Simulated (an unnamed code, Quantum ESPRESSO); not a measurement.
# Gate doping of 1T-CdF2, 2 layers, AB stacking, part 3 of 8

Wanted: induced charge and band edges of 1T-CdF2, 2 layers, AB stacking beside a charged plate.

Quantum ESPRESSO 7.5; plane-wave DFT, PBE, GBRV ultrasoft pseudopotentials; geometry by the unnamed code with PAW datasets.

So far. Step 3 (SCF with pw.x: neutral sheet, no gate): The run needed 19 iterations to bring the estimated error under 1e-07 Ry.

### Step 6. Bands along a path: neutral sheet, no gate

A bands run reads the converged density and follows the path given under K_POINTS.

The input, g0.bands.in:

```
&control
  prefix = 'g0.bands'
  outdir = './out'
  pseudo_dir = './pseudo'
  calculation = 'bands'
  tefield = .true.
  dipfield = .true.
/
&system
  ibrav = 0
  nat = 6
  ntyp = 2
  ecutwfc = 40
  ecutrho = 200
  occupations = 'smearing'
  smearing = 'fd'
  degauss = 0.004
  edir = 3
  emaxpos = 0.181542
  eopreg = 0.01
  eamp = 0.0
  nbnd = 32
/
&electrons
  conv_thr = 1e-07
  mixing_beta = 0.4
  electron_maxstep = 120
  mixing_mode = 'local-TF'
/
ATOMIC_SPECIES
  F   18.9984  f_pbe_v1.4.uspp.F.UPF
  Cd  112.4140  cd_pbe_v1.uspp.F.UPF
CELL_PARAMETERS angstrom
  3.63092335103487 0.00000000000000 -0.00000000000000
  -1.81546167551744 3.14447186119032 -0.00000000000000
  -0.00000000000000 -0.00000000000000 29.96761579060000
ATOMIC_POSITIONS crystal
  F   0.666666666667 0.333333333333 0.410132113970
  Cd  -0.000000000000 0.000000000000 0.441622511800
  F   0.333333333333 0.666666666667 0.471863489303
  F   0.000000000000 -0.000000000000 0.528136519489
  Cd  0.333333333333 0.666666666667 0.558377479098
  F   0.666666666667 0.333333333333 0.589867886341
K_POINTS crystal_b
4
  0.0000000000 0.0000000000 0.0000000000 14
  0.5000000000 0.0000000000 0.0000000000 14
  0.3333333333 0.3333333333 0.0000000000 14
  0.0000000000 0.0000000000 0.0000000000 1
```

Launch:

```bash
$ cp -r out/g0.save out/g0.bands.save
$ cp out/g0.xml out/g0.bands.xml
$ OMP_NUM_THREADS=1 mpirun -n 4 pw.x -nk 4 -in g0.bands.in > g0.bands.out
```

The program printed:

```text
[banner, memory and clock lines left out]
Program PWSCF v.7.5 starts

          URL

     Presently no symmetry can be used with electric field

     Atomic positions and unit cell read from directory:
     ./out/g0.bands.save/

     G-vector sticks info

     bravais-lattice index     =            0
     lattice parameter (alat)  =       6.8615  a.u.
     unit-cell volume          =    2308.9450 (a.u.)^3
     number of atoms/cell      =            6
     number of atomic types    =            2
     number of electrons       =        52.00
     number of Kohn-Sham states=           32
     kinetic-energy cutoff     =      40.0000  Ry
     charge density cutoff     =     200.0000  Ry
     Exchange-correlation= SLA  PW   PBE  PBE
                           (   1   4   3   4   0   0   0)

     celldm(1)=   6.861451  celldm(2)=   0.000000  celldm(3)=   0.000000
     celldm(4)=   0.000000  celldm(5)=   0.000000  celldm(6)=   0.000000

     crystal axes: (cart. coord. in units of alat)
               a(1) = (   1.000000   0.000000  -0.000000 )
               a(2) = (  -0.500000   0.866025  -0.000000 )
               a(3) = (  -0.000000  -0.000000   8.253442 )

     reciprocal axes: (cart. coord. in units 2 pi/alat)
               b(1) = (  1.000000  0.577350  0.000000 )
               b(2) = (  0.000000  1.154701  0.000000 )
               b(3) = (  0.000000  0.000000  0.121162 )

     PseudoPot. # 1 for F  read from file:
     ./pseudo/f_pbe_v1.4.uspp.F.UPF
     Pseudo is Ultrasoft, Zval =  7.0
     Generated by new atomic code, or converted to UPF format
     Using radial grid of  799 points,  4 beta functions with:
                l(1) =   0
                l(2) =   0
                l(3) =   1
                l(4) =   1
     Q(r) pseudized with  8 coefficients,  rinner =    0.950   0.950   0.950

     PseudoPot. # 2 for Cd read from file:
     ./pseudo/cd_pbe_v1.uspp.F.UPF
     Pseudo is Ultrasoft + core correction, Zval = 12.0
     Generated by new atomic code, or converted to UPF format
     Using radial grid of  889 points,  6 beta functions with:
                l(1) =   0
                l(2) =   0
                l(3) =   1
                l(4) =   1
                l(5) =   2
                l(6) =   2
     Q(r) pseudized with  6 coefficients,  rinner =    1.000   1.000   1.000
                                                       1.000   1.000

     atomic species   valence    mass     pseudopotential
     F                 7.00    18.99840     F ( 1.00)
     Cd               12.00   112.41400     Cd( 1.00)

     No symmetry found

   Cartesian axes

     site n.     atom                  positions (alat units)
         1        F      tau(   1) = (   0.5000000   0.2886751   3.3850017  )
         2        Cd     tau(   2) = (  -0.0000000   0.0000000   3.6449058  )
         3        F      tau(   3) = (  -0.0000000   0.5773503   3.8944980  )
         4        F      tau(   4) = (   0.0000000   0.0000000   4.3589442  )
         5        Cd     tau(   5) = (  -0.0000000   0.5773503   4.6085362  )
         6        F      tau(   6) = (   0.5000000   0.2886751   4.8684405  )

     number of k points=    43  Fermi-Dirac smearing, width (Ry)=  0.0040
                       cart. coord. in units 2pi/alat
        k(    1) = (   0.0000000   0.0000000   0.0000000), wk =   0.0465116
        k(    2) = (   0.0357143   0.0206197   0.0000000), wk =   0.0465116
        k(    3) = (   0.0714286   0.0412393   0.0000000), wk =   0.0465116
        k(    4) = (   0.1071429   0.0618590   0.0000000), wk =   0.0465116
        k(    5) = (   0.1428571   0.0824786   0.0000000), wk =   0.0465116
        k(    6) = (   0.1785714   0.1030983   0.0000000), wk =   0.0465116
        k(    7) = (   0.2142857   0.1237179   0.0000000), wk =   0.0465116
        k(    8) = (   0.2500000   0.1443376   0.0000000), wk =   0.0465116
        k(    9) = (   0.2857143   0.1649572   0.0000000), wk =   0.0465116
        k(   10) = (   0.3214286   0.1855769   0.0000000), wk =   0.0465116
        k(   11) = (   0.3571429   0.2061965   0.0000000), wk =   0.0465116
        k(   12) = (   0.3928571   0.2268162   0.0000000), wk =   0.0465116
        k(   13) = (   0.4285714   0.2474358   0.0000000), wk =   0.0465116
        k(   14) = (   0.4642857   0.2680555   0.0000000), wk =   0.0465116
        k(   15) = (   0.5000000   0.2886751   0.0000000), wk =   0.0465116
        k(   16) = (   0.4880952   0.3092948   0.0000000), wk =   0.0465116
        k(   17) = (   0.4761905   0.3299144   0.0000000), wk =   0.0465116
        k(   18) = (   0.4642857   0.3505341   0.0000000), wk =   0.0465116
        k(   19) = (   0.4523810   0.3711537   0.0000000), wk =   0.0465116
        k(   20) = (   0.4404762   0.3917734   0.0000000), wk =   0.0465116
        k(   21) = (   0.4285714   0.4123930   0.0000000), wk =   0.0465116
        k(   22) = (   0.4166667   0.4330127   0.0000000), wk =   0.0465116
        k(   23) = (   0.4047619   0.4536324   0.0000000), wk =   0.0465116
        k(   24) = (   0.3928571   0.4742520   0.0000000), wk =   0.0465116
        k(   25) = (   0.3809524   0.4948717   0.0000000), wk =   0.0465116
        k(   26) = (   0.3690476   0.5154913   0.0000000), wk =   0.0465116
        k(   27) = (   0.3571429   0.5361110   0.0000000), wk =   0.0465116
        k(   28) = (   0.3452381   0.5567306   0.0000000), wk =   0.0465116
        k(   29) = (   0.3333333   0.5773503   0.0000000), wk =   0.0465116
        k(   30) = (   0.3095238   0.5361110   0.0000000), wk =   0.0465116
        k(   31) = (   0.2857143   0.4948717   0.0000000), wk =   0.0465116
        k(   32) = (   0.2619048   0.4536324   0.0000000), wk =   0.0465116
        k(   33) = (   0.2380952   0.4123930   0.0000000), wk =   0.0465116
        k(   34) = (   0.2142857   0.3711537   0.0000000), wk =   0.0465116
        k(   35) = (   0.1904762   0.3299144   0.0000000), wk =   0.0465116
        k(   36) = (   0.1666667   0.2886751   0.0000000), wk =   0.0465116
        k(   37) = (   0.1428571   0.2474358   0.0000000), wk =   0.0465116
        k(   38) = (   0.1190476   0.2061965   0.0000000), wk =   0.0465116
        k(   39) = (   0.0952381   0.1649572   0.0000000), wk =   0.0465116
        k(   40) = (   0.0714286   0.1237179   0.0000000), wk =   0.0465116
        k(   41) = (   0.0476190   0.0824786   0.0000000), wk =   0.0465116
        k(   42) = (   0.0238095   0.0412393   0.0000000), wk =   0.0465116
        k(   43) = (   0.0000000   0.0000000   0.0000000), wk =   0.0465116

     Dense  grid:   110403 G-vectors     FFT dimensions: (  32,  32, 256)

     Smooth grid:    78871 G-vectors     FFT dimensions: (  27,  27, 240)

[...]
k = 0.4167 0.4330 0.0000 (  9869 PWs)   bands (ev):

   -25.8567 -25.7427 -25.3623 -25.3603 -10.7473 -10.6155 -10.5690 -10.4765
   -10.1505 -10.1041 -10.0218  -9.9959  -9.9550  -9.9022  -8.6754  -8.6039
    -7.8333  -7.8054  -7.5025  -7.2990  -6.9785  -6.4396  -6.0404  -5.9497
    -5.7649  -5.7022   1.7700   1.9402   4.2146   4.2716   5.4254   5.5010

          k = 0.4048 0.4536 0.0000 (  9865 PWs)   bands (ev):

   -25.8495 -25.7476 -25.3618 -25.3599 -10.7335 -10.5779 -10.5350 -10.4542
   -10.1632 -10.1208 -10.0412 -10.0154  -9.9665  -9.9136  -8.7069  -8.6415
    -7.8097  -7.7651  -7.4466  -7.2819  -7.0333  -6.5052  -6.0234  -5.9582
    -5.7764  -5.7189   1.8166   1.9758   4.3185   4.4181   5.4937   5.5313

          k = 0.3929 0.4743 0.0000 (  9887 PWs)   bands (ev):

   -25.8415 -25.7533 -25.3614 -25.3596 -10.7199 -10.5400 -10.5011 -10.4295
   -10.1779 -10.1390 -10.0584 -10.0332  -9.9777  -9.9262  -8.7351  -8.6778
    -7.7858  -7.7188  -7.3959  -7.2695  -7.0859  -6.5805  -6.0039  -5.9648
    -5.7902  -5.7315   1.8653   2.0099   4.4314   4.5746   5.5464   5.5696

          k = 0.3810 0.4949 0.0000 (  9873 PWs)   bands (ev):

   -25.8329 -25.7598 -25.3610 -25.3593 -10.7072 -10.5041 -10.4703 -10.4016
   -10.1943 -10.1584 -10.0715 -10.0476  -9.9882  -9.9399  -8.7588  -8.7109
    -7.7627  -7.6686  -7.3605  -7.2612  -7.1245  -6.6628  -5.9824  -5.9694
    -5.8063  -5.7401   1.9144   2.0404   4.5517   4.7367   5.5336   5.6525

          k = 0.3690 0.5155 0.0000 (  9877 PWs)   bands (ev):

   -25.8238 -25.7671 -25.3608 -25.3591 -10.6963 -10.4728 -10.4464 -10.3694
   -10.2117 -10.1784 -10.0787 -10.0577  -9.9976  -9.9548  -8.7771  -8.7394
    -7.7414  -7.6165  -7.3582  -7.2562  -7.1296  -6.7489  -5.9724  -5.9594
    -5.8244  -5.7456   1.9620   2.0647   4.6776   4.8978   5.4812   5.7414

          k = 0.3571 0.5361 0.0000 (  9869 PWs)   bands (ev):

   -25.8141 -25.7752 -25.3606 -25.3589 -10.6880 -10.4486 -10.4312 -10.3342
   -10.2289 -10.1986 -10.0794 -10.0626 -10.0046  -9.9705  -8.7891  -8.7625
    -7.7233  -7.5650  -7.3900  -7.2531  -7.0977  -6.8351  -5.9741  -5.9355
    -5.8442  -5.7489   2.0057   2.0799   4.8057   5.0468   5.3899   5.8354

          k = 0.3452 0.5567 0.0000 (  9881 PWs)   bands (ev):

   -25.8042 -25.7841 -25.3605 -25.3588 -10.6829 -10.4329 -10.4245 -10.3007
   -10.2425 -10.2186 -10.0761 -10.0630 -10.0066  -9.9865  -8.7938  -8.7796
    -7.7102  -7.5170  -7.4347  -7.2507  -7.0463  -6.9169  -5.9748  -5.9114
    -5.8655  -5.7505   2.0429   2.0830   4.9270   5.1624   5.2794   5.9342

          k = 0.3333 0.5774 0.0000 (  9897 PWs)   bands (ev):

   -25.7943 -25.7937 -25.3604 -25.3587 -10.6811 -10.4261 -10.4245 -10.2850
   -10.2384 -10.2383 -10.0738 -10.0618 -10.0003 -10.0002  -8.7908  -8.7901
    -7.7050  -7.4763  -7.4761  -7.2492  -6.9873  -6.9869  -5.9750  -5.8884
    -5.8875  -5.7511   2.0697   2.0711   4.9950   5.2101   5.2105   6.0218

          k = 0.3095 0.5361 0.0000 (  9879 PWs)   bands (ev):

   -25.8163 -25.7735 -25.3605 -25.3588 -10.6873 -10.4422 -10.4293 -10.3054
   -10.2762 -10.1847 -10.0828 -10.0778 -10.0029  -9.9665  -8.7946  -8.7556
    -7.7288  -7.5152  -7.4263  -7.2717  -7.0467  -6.8617  -5.9770  -5.9332
    -5.8467  -5.7487   1.9848   2.0823   4.8228   5.0772   5.3507   5.8840

          k = 0.2857 0.4949 0.0000 (  9887 PWs)   bands (ev):

   -25.8423 -25.7540 -25.3604 -25.3587 -10.7027 -10.4686 -10.4518 -10.3286
   -10.3112 -10.1657 -10.1017 -10.0981  -9.9841  -9.9357  -8.7792  -8.6805
    -7.7745  -7.4978  -7.4166  -7.3221  -6.9863  -6.7362  -6.0053  -5.9551
    -5.8223  -5.7378   1.8017   2.0136   4.6464   4.8551   5.2448   5.9441

          k = 0.2619 0.4536 0.0000 (  9895 PWs)   bands (ev):

   -25.8718 -25.7371 -25.3598 -25.3579 -10.7225 -10.4958 -10.4888 -10.3473
   -10.3428 -10.2104 -10.1258 -10.0922  -9.9691  -9.9281  -8.7494  -8.5675
    -7.7970  -7.4526  -7.4274  -7.3238  -6.8833  -6.6156  -6.0609  -5.9526
    -5.8210  -5.7157   1.5195   1.8486   4.5385   4.6649   4.9028   5.7024

          k = 0.2381 0.4124 0.0000 (  9911 PWs)   bands (ev):

   -25.9044 -25.7242 -25.3586 -25.3551 -10.7450 -10.5381 -10.5232 -10.3724
   -10.3647 -10.2690 -10.1524 -10.1053  -9.9623  -9.9450  -8.7079  -8.4256
    -7.7791  -7.4104  -7.3903  -7.2839  -6.7727  -6.5024  -6.1232  -5.9442
    -5.8353  -5.6917   1.1580   1.5957   4.3345   4.4787   4.6964   5.1756

          k = 0.2143 0.3712 0.0000 (  9879 PWs)   bands (ev):

   -25.9395 -25.7167 -25.3570 -25.3492 -10.7722 -10.5962 -10.5575 -10.4042
   -10.3998 -10.3111 -10.1764 -10.1352  -9.9774  -9.9650  -8.6545  -8.2655
    -7.7208  -7.3485  -7.3149  -7.2184  -6.6643  -6.3994  -6.1861  -5.9312
    -5.8577  -5.6728   0.7450   1.2818   3.9650   4.2404   4.6132   4.7825

          k = 0.1905 0.3299 0.0000 (  9875 PWs)   bands (ev):

   -25.9761 -25.7150 -25.3549 -25.3397 -10.8069 -10.6601 -10.6055 -10.4773
   -10.4431 -10.3131 -10.1912 -10.1617 -10.0121  -9.9784  -8.5867  -8.0949
    -7.6308  -7.2500  -7.2325  -7.1377  -6.5606  -6.3274  -6.2253  -5.9127
    -5.8841  -5.6618   0.3057   0.9366   3.5879   3.9525   4.2250   4.5758

          k = 0.1667 0.2887 0.0000 (  9855 PWs)   bands (ev):

   -26.0131 -25.7190 -25.3521 -25.3270 -10.8497 -10.7269 -10.6666 -10.5809
   -10.4936 -10.2914 -10.1919 -10.1743 -10.0382  -9.9993  -8.5015  -7.9175
    -7.5217  -7.1526  -7.1310  -7.0540  -6.4609  -6.3520  -6.1686  -5.9106
    -5.8880  -5.6583  -0.1405   0.5845   3.2367   3.6534   3.8440   4.2356

          k = 0.1429 0.2474 0.0000 (  9823 PWs)   bands (ev):

   -26.0491 -25.7275 -25.3490 -25.3120 -10.8979 -10.7931 -10.7346 -10.6936
   -10.5559 -10.2616 -10.1782 -10.1744 -10.0514 -10.0211  -8.3970  -7.7340
    -7.4070  -7.0869  -7.0095  -6.9803  -6.4045  -6.3642  -6.0773  -5.9324
    -5.8577  -5.6607  -0.5778   0.2439   2.9197   3.3717   3.5100   3.9352

          k = 0.1190 0.2062 0.0000 (  9813 PWs)   bands (ev):

   -26.0826 -25.7386 -25.3457 -25.2961 -10.9476 -10.8543 -10.8080 -10.7982
   -10.6251 -10.2405 -10.1622 -10.1531 -10.0538 -10.0363  -8.2733  -7.5454
    -7.2988  -7.0451  -6.9287  -6.9019  -6.4493  -6.2744  -5.9814  -5.9411
    -5.8237  -5.6656  -0.9918  -0.0708   2.6412   3.1222   3.2257   3.6774

          k = 0.0952 0.1650 0.0000 (  9797 PWs)   bands (ev):

   -26.1123 -25.7507 -25.3424 -25.2807 -10.9951 -10.9060 -10.9041 -10.8633
   -10.6940 -10.2410 -10.1345 -10.1226 -10.0497 -10.0409  -8.1334  -7.3548
    -7.2057  -7.0297  -6.9077  -6.8185  -6.4832  -6.2082  -5.9209  -5.8863
    -5.7894  -5.6691  -1.3676  -0.3476   2.4046   2.9124   2.9920   3.4638

          k = 0.0714 0.1237 0.0000 (  9785 PWs)   bands (ev):

   -26.1368 -25.7620 -25.3396 -25.2673 -11.0369 -10.9863 -10.9449 -10.9162
   -10.7559 -10.2549 -10.1018 -10.0924 -10.0431 -10.0379  -7.9845  -7.1734
    -7.1302  -7.0312  -6.9208  -6.7608  -6.5133  -6.1817  -5.8635  -5.7982
    -5.7592  -5.6689  -1.6888  -0.5762   2.2137   2.7465   2.8096   3.2960

          k = 0.0476 0.0825 0.0000 (  9753 PWs)   bands (ev):

   -26.1552 -25.7712 -25.3373 -25.2569 -11.0697 -11.0474 -10.9709 -10.9561
   -10.8053 -10.2705 -10.0732 -10.0671 -10.0367 -10.0330  -7.8403  -7.0905
    -7.0607  -6.9705  -6.9630  -6.7251  -6.5520  -6.1817  -5.7929  -5.7377
    -5.7245  -5.6655  -1.9373  -0.7472   2.0727   2.6267   2.6790   3.1750

          k = 0.0238 0.0412 0.0000 (  9751 PWs)   bands (ev):

   -26.1666 -25.7771 -25.3359 -25.2504 -11.0905 -11.0850 -10.9850 -10.9809
   -10.8377 -10.2818 -10.0530 -10.0505 -10.0322 -10.0304  -7.7252  -7.0784
    -7.0487  -7.0151  -6.8237  -6.7062  -6.6115  -6.1882  -5.7392  -5.7238
    -5.6769  -5.6617  -2.0955  -0.8532   1.9860   2.5543   2.6004   3.1020

          k = 0.0000 0.0000 0.0000 (  9751 PWs)   bands (ev):

   -26.1704 -25.7791 -25.3354 -25.2481 -11.0977 -11.0977 -10.9893 -10.9893
   -10.8490 -10.2859 -10.0448 -10.0448 -10.0306 -10.0306  -7.6784  -7.0809
    -7.0407  -7.0407  -6.7016  -6.7003  -6.7003  -6.1913  -5.7195  -5.7195
    -5.6600  -5.6600  -2.1500  -0.8892   1.9567   2.5301   2.5742   3.0775

     XML data file, pseudopotentials, collected wavefunctions

[key lines of the parts left out:]
Dipole field          0.0000 Ry au,
```

Numbers from this step:

* valence top, on the run's zero: -5.577 eV
* conduction bottom, on the run's zero: -2.150 eV
* gap by band count: 3.427 eV

Band numbers count within the set of bands kept for display. The electronic bands at the labelled points (eV, zero at the highest filled level of the SCF mesh; v1 is the highest filled band, c1 the lowest empty one):

```
point     v4     v3     v2     v1    c1    c2
    Γ  -0.14  -0.14  -0.08  -0.08  3.43  4.69
    M  -0.51  -0.30  -0.17   0.00  7.17  7.37
    K  -0.40  -0.31  -0.31  -0.17  7.65  7.65
    Γ  -0.14  -0.14  -0.08  -0.08  3.43  4.69
```

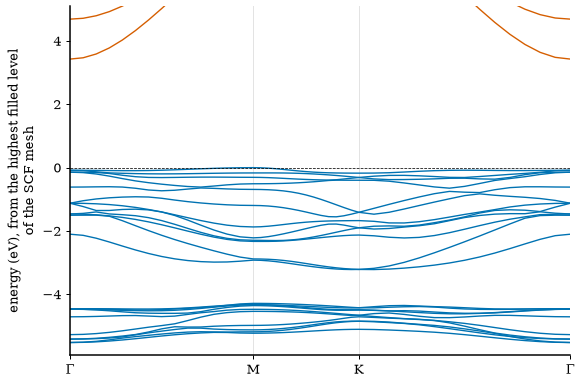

Electronic bands along the path; lines of filled and empty bands in two colours.

Along this path the valence top lies at M and the conduction bottom at Γ.

(Continued in part 4 of 8.)

[Logs are printed without paths, hosts, clocks, repeated set-up lines and the standing remarks that a program may print on its own settings, such as how far it seeks lower states.]

[Hosts, paths, dates, database ids (printed as entryN), source tags and the programs' standing remarks are cut or masked in the printed files.]

[Maps of the electrostatic potential energy from the unnamed code leave out the sawtooth potential of an applied field or a dipole correction, so their vacuum need not be flat; planar profiles and work functions include it.]
